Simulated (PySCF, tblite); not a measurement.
**C3H11NSeSi2: geometry, infrared bands and NMR shifts**

What infrared bands and NMR shifts should C3H11NSeSi2 (`[SiH3][Se][SiH2]NC1CC1`) show?

Programs: tblite 0.8.0 and PySCF 2.14.0, with density-fitted response routines of our own. Each step states its level of theory. These are calculated values for one molecule in the gas phase, unless marked as measured. Atoms count from 0, in the outputs and in this text.

**1. The molecule as given**

18 atoms, charge 0, multiplicity 1; geometry from: force field or distance geometry start.

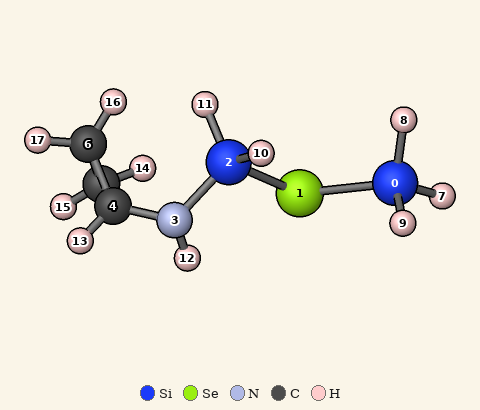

As it starts; silicon blue, selenium green, nitrogen light blue, carbon dark grey, hydrogen pink, atoms numbered.

**2. Optimising the geometry with GFN2-xTB**

The job: settings as JSON, then the geometry in Å.

```
{"job": {"kind": "relax", "xc": "GFN2-xTB", "basis": "xTB"}, "charge": 0, "multiplicity": 1}
Si     4.086600     0.478300     0.076500
Se     2.055400     0.105900    -0.933500
Si     0.399100     0.328600     0.645000
N     -0.601000    -1.101200     0.567500
C     -1.976500    -0.942600     0.290100
C     -2.285500    -0.292600    -1.062600
C     -2.708000     0.347400     0.261800
H      5.161400     0.492500    -0.933900
H      4.074900     1.784600     0.782200
H      4.367400    -0.538300     1.109000
H      1.064400     0.429800     1.940900
H     -0.289200     1.573900     0.309400
H     -0.198600    -1.800000    -0.066100
H     -2.584600    -1.846100     0.528300
H     -1.430600     0.250800    -1.511200
H     -3.034900    -0.818400    -1.644700
H     -2.290500     1.306400     0.560900
H     -3.818600     0.247400     0.444000
```

On the command line:

```sh
$ OMP_NUM_THREADS=1 python probes_run.py task.json out
```

The driver reads the jobs from task.json and runs them one after another.

What it wrote:

```text
step      E/eV     max force
  0    -588.42138    1.808
  1    -588.56697    0.881
  2    -588.63769    0.585
  3    -588.67823    0.518
  4    -588.71455    0.656
  5    -588.74997    0.603
  6    -588.77894    0.389
  7    -588.79475    0.263
  8    -588.80669    0.272
  9    -588.81737    0.290
 10    -588.82828    0.257
 11    -588.83774    0.259
 12    -588.84632    0.263
 13    -588.85509    0.240
 14    -588.86277    0.227
 15    -588.86760    0.154
 16    -588.87071    0.129
 17    -588.87326    0.130
 18    -588.87545    0.118
 19    -588.87743    0.103
 20    -588.87921    0.111
 21    -588.88074    0.114
 22    -588.88184    0.084
 23    -588.88255    0.058
 24    -588.88309    0.066
 25    -588.88364    0.060
 26    -588.88425    0.062
 27    -588.88490    0.053
 28    -588.88556    0.062
 29    -588.88628    0.078
 30    -588.88703    0.069
 31    -588.88765    0.070
 32    -588.88811    0.056
 33    -588.88852    0.054
 34    -588.88898    0.070
 35    -588.88950    0.072
 36    -588.88999    0.058
 37    -588.89037    0.047
 38    -588.89071    0.046
 39    -588.89107    0.050
 40    -588.89147    0.050
 41    -588.89192    0.054
 42    -588.89242    0.056
 43    -588.89303    0.057
 44    -588.89374    0.079
 45    -588.89451    0.086
 46    -588.89530    0.082
 47    -588.89623    0.074
 48    -588.89749    0.089
 49    -588.89921    0.112
 50    -588.90136    0.142
 51    -588.90383    0.130
 52    -588.90664    0.152
 53    -588.90984    0.169
 54    -588.91381    0.205
 55    -588.91901    0.251
 56    -588.92644    0.265
 57    -588.93662    0.390
 58    -588.93707    0.514
 59    -588.95560    0.406
 60    -588.96506    0.222
 61    -588.97474    0.205
 62    -588.98504    0.261
 63    -588.99143    0.208
 64    -589.00264    0.179
 65    -589.01229    0.263
 66    -589.01775    0.180
 67    -589.02230    0.245
 68    -589.02681    0.150
 69    -589.02968    0.170
 70    -589.03146    0.095
 71    -589.03238    0.063
 72    -589.03296    0.062
 73    -589.03349    0.060
 74    -589.03453    0.077
 75    -589.03551    0.083
 76    -589.03607    0.060
 77    -589.03638    0.036
 78    -589.03660    0.028
 79    -589.03678    0.035
 80    -589.03696    0.036
 81    -589.03713    0.027
 82    -589.03730    0.033
 83    -589.03744    0.029
 84    -589.03755    0.028
 85    -589.03764    0.023
 86    -589.03774    0.024
 87    -589.03782    0.020
 88    -589.03789    0.020
 89    -589.03796    0.024
 90    -589.03804    0.024
 91    -589.03816    0.028
 92    -589.03828    0.022
 93    -589.03836    0.017
 94    -589.03840    0.013
 95    -589.03842    0.013
 96    -589.03846    0.016
 97    -589.03849    0.018
 98    -589.03853    0.015
 99    -589.03857    0.013
100    -589.03861    0.015
101    -589.03865    0.014
102    -589.03868    0.014
103    -589.03870    0.013
104    -589.03873    0.012
105    -589.03876    0.013
106    -589.03881    0.021
107    -589.03889    0.025
108    -589.03897    0.021
109    -589.03904    0.023
110    -589.03910    0.023
111    -589.03918    0.023
112    -589.03931    0.032
113    -589.03950    0.034
114    -589.03970    0.033
115    -589.03987    0.030
116    -589.04003    0.027
117    -589.04018    0.029
118    -589.04036    0.035
119    -589.04062    0.047
120    -589.04100    0.060
121    -589.04145    0.060
122    -589.04181    0.043
123    -589.04195    0.044
124    -589.04190    0.044
125    -589.04212    0.026
126    -589.04216    0.027
127    -589.04228    0.025
128    -589.04234    0.020
129    -589.04243    0.020
130    -589.04252    0.019
131    -589.04260    0.021
132    -589.04267    0.020
133    -589.04274    0.024
134    -589.04282    0.018
135    -589.04291    0.026
136    -589.04306    0.023
137    -589.04330    0.030
138    -589.04347    0.032
139    -589.04368    0.033
140    -589.04392    0.043
141    -589.04424    0.051
142    -589.04460    0.060
143    -589.04038    0.247
144    -589.04504    0.039
145    -589.04531    0.035
146    -589.04555    0.094
147    -589.04617    0.029
148    -589.04634    0.027
149    -589.04664    0.035
150    -589.04684    0.028
151    -589.04731    0.040
152    -589.04754    0.046
153    -589.04795    0.041
154    -589.04823    0.042
155    -589.04844    0.044
156    -589.04855    0.028
157    -589.04862    0.022
158    -589.04866    0.014
159    -589.04867    0.009
```

Relaxation path: (not every step is listed)

| step | energy from step 0 (eV) | largest force (eV/Å) |
| --- | --- | --- |
| 0 | 0.0000 | 1.8085 |
| 1 | -0.1456 | 0.8814 |
| 2 | -0.2163 | 0.5852 |
| 3 | -0.2568 | 0.5178 |
| 4 | -0.2932 | 0.6563 |
| 5 | -0.3286 | 0.6034 |
| 6 | -0.3576 | 0.3887 |
| 7 | -0.3734 | 0.2626 |
| 8 | -0.3853 | 0.2721 |
| 22 | -0.4605 | 0.0839 |
| 36 | -0.4686 | 0.0583 |
| 50 | -0.4800 | 0.1419 |
| 64 | -0.5813 | 0.1793 |
| 78 | -0.6152 | 0.0285 |
| 92 | -0.6169 | 0.0225 |
| 106 | -0.6174 | 0.0205 |
| 120 | -0.6196 | 0.0596 |
| 134 | -0.6214 | 0.0183 |
| 148 | -0.6250 | 0.0269 |
| 154 | -0.6268 | 0.0416 |
| 155 | -0.6271 | 0.0442 |
| 156 | -0.6272 | 0.0283 |
| 157 | -0.6272 | 0.0224 |
| 158 | -0.6273 | 0.0142 |
| 159 | -0.6273 | 0.0089 |

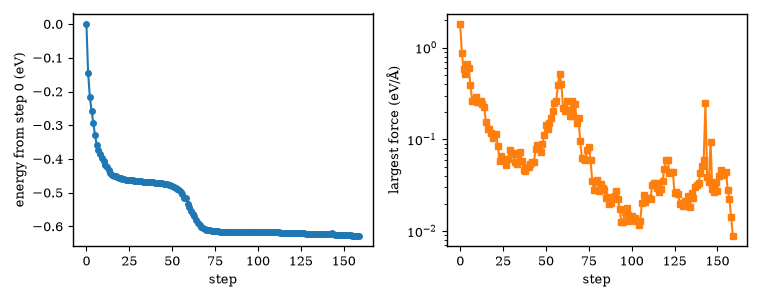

Energy and largest force along the relaxation.

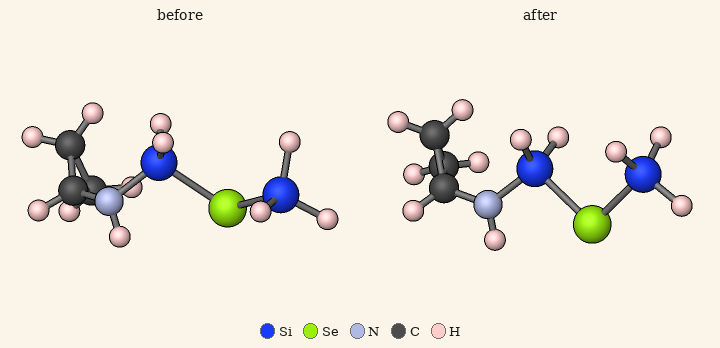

The geometry before (left) and after (right).

Distances of close pairs at the start and the end, largest changes first:

| bond | before (Å) | after (Å) | change (Å) |
| --- | --- | --- | --- |
| C6–H17 | 1.130 | 1.079 | -0.051 |
| Si2–N3 | 1.747 | 1.703 | -0.044 |
| Si0–Se1 | 2.299 | 2.266 | -0.033 |
| C5–C6 | 1.530 | 1.500 | -0.030 |
| C5–H14 | 1.108 | 1.079 | -0.029 |
| C4–H13 | 1.115 | 1.086 | -0.029 |
| C4–C5 | 1.532 | 1.504 | -0.029 |
| Si0–H8 | 1.485 | 1.459 | -0.026 |

The end geometry stands in the next job.

**3. Harmonic vibrations with GFN2-xTB**

The job: settings as JSON, then the geometry in Å.

```
{"job": {"kind": "ir", "xc": "GFN2-xTB", "basis": "xTB"}, "charge": 0, "multiplicity": 1}
Si     4.050968     0.633290     0.410248
Se     2.588665    -0.772350    -0.600476
Si     0.624090     0.121031     0.180895
N     -0.511742    -1.089890    -0.196604
C     -1.918339    -0.999309    -0.010882
C     -2.746251    -0.056893    -0.840123
C     -2.523200     0.210897     0.618966
H      5.362175     0.159749    -0.001679
H      3.780503     1.992286    -0.046900
H      3.851521     0.539883     1.852304
H      0.729531     0.300266     1.630040
H      0.480632     1.431769    -0.468595
H     -0.250209    -1.795002    -0.872859
H     -2.364231    -1.958590     0.235067
H     -2.222726     0.568085    -1.546512
H     -3.724146    -0.374014    -1.167723
H     -1.868706     1.023348     0.886901
H     -3.347293     0.071762     1.301635
```

What it wrote:

```text
mode    cm-1     km/mol
  1      20.4      1.20
  2      50.8      1.17
  3      58.2      0.73
  4      67.5      0.41
  5      75.0      1.09
  6     125.3      0.89
  7     166.9      0.64
  8     334.2     59.19
  9     363.7     61.81
 10     379.9     27.30
 11     421.0     53.64
 12     479.7     10.43
 13     508.2      2.29
 14     521.9     80.37
 15     534.5     39.89
 16     585.3      5.82
 17     724.7    475.03
 18     750.1    697.13
 19     752.5    148.20
 20     777.2     17.24
 21     778.9     82.22
 22     798.6     70.29
 23     812.1    301.11
 24     857.0      4.26
 25     945.8     41.45
 26     966.9     18.46
 27    1036.6     12.87
 28    1061.6      1.59
 29    1078.4      2.55
 30    1091.2      2.20
 31    1152.0      0.58
 32    1175.4      4.76
 33    1260.4     32.97
 34    1333.8    226.99
 35    1376.4     34.76
 36    1428.8      1.15
 37    1482.8     28.50
 38    2173.8    247.22
 39    2237.1    139.53
 40    2289.9    326.75
 41    2295.5    207.27
 42    2343.2    218.60
 43    3000.2     39.28
 44    3091.1     21.25
 45    3093.6      9.43
 46    3108.1     21.18
 47    3127.1     62.59
 48    3403.8     17.43
```

The strongest bands and the atoms that carry them (share of the mass-weighted mode):

| cm⁻¹ | km/mol | atoms |
| --- | --- | --- |
| 725 | 475.0 | H11 48 %, H10 38 % |
| 750 | 697.1 | H7 37 %, H9 31 %, H8 23 % |
| 812 | 301.1 | H10 32 %, H11 31 % |
| 1334 | 227.0 | N3 42 %, H12 33 %, H13 11 % |
| 2174 | 247.2 | H11 90 % |
| 2290 | 326.8 | H8 77 %, H9 19 % |
| 2296 | 207.3 | H9 77 %, H8 20 % |
| 2343 | 218.6 | H7 96 % |

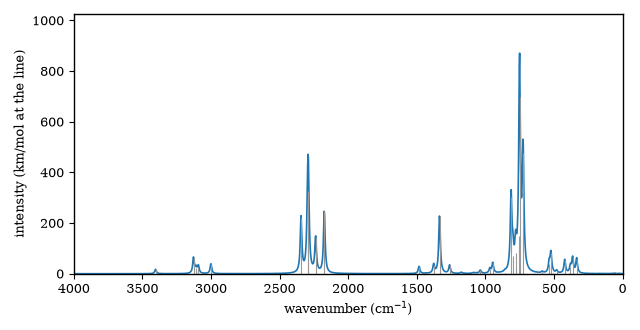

The infrared spectrum from these modes, unscaled. Lines are broadened to a width of 14 cm⁻¹ (Lorentzian).

**4. Nuclear shieldings: PBE0/pcSseg-1**

The job, as its differences from that of step 3:

```diff
@@ -1,2 +1,2 @@
-{"job": {"kind": "ir", "xc": "GFN2-xTB", "basis": "xTB"}, "charge": 0, "multiplicity": 1}
+{"job": {"kind": "nmr", "xc": "PBE0", "basis": "pcSseg-1"}, "charge": 0, "multiplicity": 1}
 Si     4.050968     0.633290     0.410248
```

Level: GIAO PBE0/pcSseg-1 NMR shielding, non-relativistic, gas phase.

What it wrote:

```text
coarse grid: 68008 points
cycle   1  E = -3155.1637580136  dE = -2.382e-01  |g| = 7.538e-01  |ddm| = 3.945e+00
cycle   2  E = -3155.1572443901  dE =  6.514e-03  |g| = 5.646e-01  |ddm| = 8.949e-01
cycle   3  E = -3155.2085334902  dE = -5.129e-02  |g| = 1.848e-01  |ddm| = 6.418e-01
cycle   4  E = -3155.2157119459  dE = -7.178e-03  |g| = 4.075e-02  |ddm| = 1.921e-01
cycle   5  E = -3155.2159886028  dE = -2.767e-04  |g| = 1.192e-02  |ddm| = 4.281e-02
cycle   6  E = -3155.2160213839  dE = -3.278e-05  |g| = 1.413e-03  |ddm| = 1.071e-02
cycle   7  E = -3155.2160216768  dE = -2.929e-07  |g| = 3.833e-04  |ddm| = 1.803e-03
final grid: 140640 points
cycle   8  E = -3155.2160636676  dE = -4.496e-08  |g| = 3.938e-04  |ddm| = 1.666e-03
cycle   9  E = -3155.2160636618  dE =  5.818e-09  |g| = 4.428e-04  |ddm| = 8.030e-04
cycle  10  E = -3155.2160636987  dE = -3.694e-08  |g| = 5.588e-05  |ddm| = 4.077e-04
cycle  11  E = -3155.2160636994  dE = -6.703e-10  |g| = 7.875e-06  |ddm| = 5.752e-05
converged SCF energy = -3155.2160636994

GIAO shielding tensors (ppm)
atom      isotropic    diamagn.    paramagn.     s11        s22        s33       span
  0 Si     415.436     879.498    -464.062    377.718    409.250    459.340     81.622
  1 Se    2448.913    3005.820    -556.907   2243.982   2463.012   2639.746    395.764
  2 Si     381.172     881.196    -500.024    349.883    367.494    426.140     76.257
  3 N      233.905     324.286     -90.381    181.729    228.395    291.592    109.862
  4 C      157.739     239.713     -81.974    118.415    140.270    214.531     96.116
  5 C      177.810     255.357     -77.548    143.024    173.600    216.805     73.781
  6 C      181.555     252.896     -71.342    153.351    176.562    214.751     61.400
  7 H       27.134      28.067      -0.933     22.796     24.526     34.079     11.283
  8 H       27.137      28.583      -1.446     22.491     24.971     33.950     11.459
  9 H       27.056      28.582      -1.526     22.429     24.997     33.741     11.312
 10 H       26.377      31.513      -5.137     21.655     26.354     31.121      9.466
 11 H       26.146      31.307      -5.161     20.868     26.731     30.840      9.972
 12 H       30.921      33.825      -2.903     19.534     32.967     40.263     20.730
 13 H       29.152      28.917       0.235     21.142     27.854     38.462     17.320
 14 H       31.550      31.614      -0.064     25.533     30.336     38.780     13.246
 15 H       31.257      29.944       1.313     25.349     26.699     41.723     16.374
 16 H       31.101      32.102      -1.001     25.059     29.913     38.332     13.273
 17 H       31.023      29.615       1.409     25.017     26.229     41.824     16.807
```

Run time: 41 s. Hardware: 1 thread of Arm Neoverse V2, shared host; peak memory 1 GiB.

The references, computed at this level on geometries of the same kind, shield at (ppm): 1H TMS 31.72, 13C TMS 186.9, 29Si TMS 349.2, 15N NH3 267.7, 77Se Me2Se 1758. Their shielding less the atom's gives the shift. The references are single molecules in the gas phase, so shifts against H2O, NH3, PH3, H3PO4 or CFCl3 are not on the usual liquid scales and can be off by tens of ppm. Atoms listed in one row are averaged.

| atoms | environment | σ (ppm) | δ (ppm) |
| --- | --- | --- | --- |
| C4 | three-membered-ring carbon | 157.7 | 29.2 |
| C5, C6 | three-membered-ring carbon | 179.7 | 7.2 |
| H10, H11 | hydrogen on a silicon bonded to N, Se | 26.26 | 5.46 |
| H7, H8, H9 | hydrogen on a silicon bonded to Se | 27.11 | 4.61 |
| H13 | hydrogen on a three-membered-ring carbon | 29.15 | 2.56 |
| H12 | hydrogen on a nitrogen bonded to C, Si | 30.92 | 0.80 |
| H15, H17 | hydrogen on a three-membered-ring carbon | 31.14 | 0.58 |
| H14, H16 | hydrogen on a three-membered-ring carbon | 31.33 | 0.39 |
| Si2 | silicon bonded to N, Se, 2 H | 381.2 | -32.0 |
| Si0 | silicon bonded to Se, 3 H | 415.4 | -66.3 |
| Se1 | selenium bonded to 2 Si | 2449 | -691 |
| N3 | nitrogen bonded to C, Si, H | 233.9 | 33.8 |

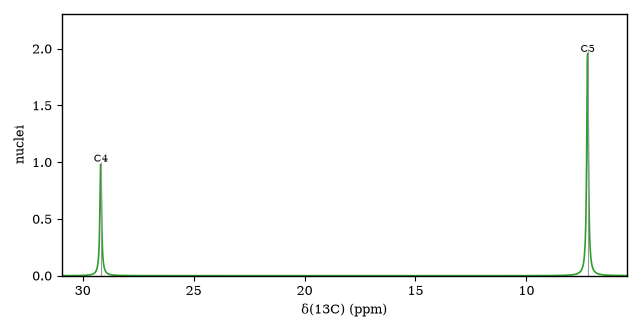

13C lines at the computed shifts, without couplings. Lines are broadened to a width of 0.09 ppm (Lorentzian).

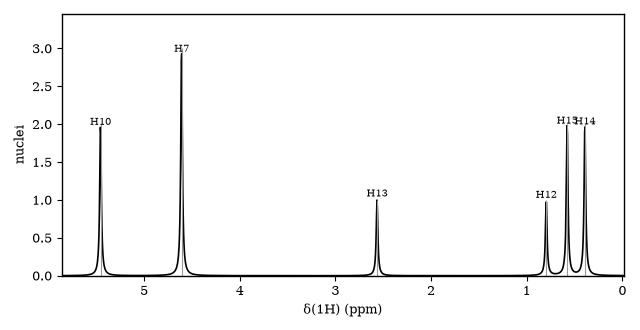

1H lines at the computed shifts, without couplings. Lines are broadened to a width of 0.02 ppm (Lorentzian).

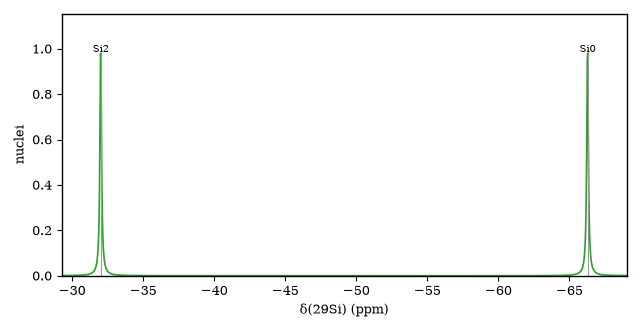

29Si lines at the computed shifts, without couplings. Lines are broadened to a width of 0.14 ppm (Lorentzian).

Charges from the same density, by scheme (e):

| atoms | Mulliken | IAO | Hirshfeld | ESP fit |
| --- | --- | --- | --- | --- |
| Si0 | 0.50 | 0.49 | 0.28 | 0.27 |
| Se1 | -0.65 | -0.36 | -0.15 | -0.32 |
| Si2 | 0.75 | 0.78 | 0.32 | 0.38 |
| N3 | -0.64 | -0.66 | -0.24 | -0.76 |
| C4 | -0.02 | -0.02 | 0.01 | 0.19 |
| C5, C6 | -0.23 | -0.31 | -0.09 | -0.33 |

IAO charges:

Si0 0.49; Se1 -0.36; Si2 0.78; N3 -0.66; C4 -0.02; C5 -0.32; C6 -0.30; H7 -0.10; H8 -0.12; H9 -0.11; H10 -0.14; H11 -0.16; H12 0.27; H13 0.14; H14 0.15; H15 0.15; H16 0.15; H17 0.16

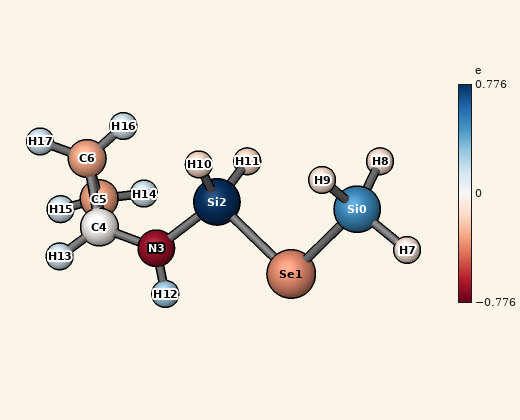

IAO charges, as colours on the atoms.

Mayer bond orders: Si0–Se1 0.95, Se1–Si2 0.89, Si2–N3 1.02, N3–C4 0.97, C4–C5 0.94, C5–C6 0.95, C6–C4 0.98.

Ring of atoms C4, C5, C6: NICS(0) -41.8, NICS(1) -8.3, NICS(1)zz -22.3 ppm (means of both faces).

In rings of three or four atoms NICS is ruled by the nearby σ bonds, so it says little on aromaticity.

**5. Results**

| quantity | value |
| --- | --- |
| strongest single infrared mode (GFN2-xTB) | 750 cm⁻¹, 697 km/mol |
| zero-point energy (GFN2-xTB) | 80.8 kcal/mol |
| 13C shifts against TMS (PBE0/pcSseg-1, means over atoms taken as alike) | 29.2, 7.2 ppm |
| 1H shifts against TMS (PBE0/pcSseg-1, means over atoms taken as alike) | 5.46, 4.61, 2.56, 0.80, 0.58, 0.39 ppm |
| 29Si shifts against TMS (PBE0/pcSseg-1) | -32.0, -66.3 ppm |
| 77Se shifts against Me2Se (PBE0/pcSseg-1) | -691 ppm |
| 15N shifts against NH3 (PBE0/pcSseg-1) | 33.8 ppm |

The optimisation took 159 steps and gained 0.627 eV; among the close pairs (by a distance rule), C6–H17 changed most, from 1.130 to 1.079 Å. No mode is imaginary among the 48: a minimum at this level. GFN2-xTB is a fitted tight-binding method: band positions and strengths are rough. Its intensities can rank the bands wrongly. At PBE0/pcSseg-1: The largest span, 396 ppm, is at Se1, where the paramagnetic term is -557 ppm. Spin-orbit coupling is left out, which matters for shieldings and couplings at and beside the heavy atoms.
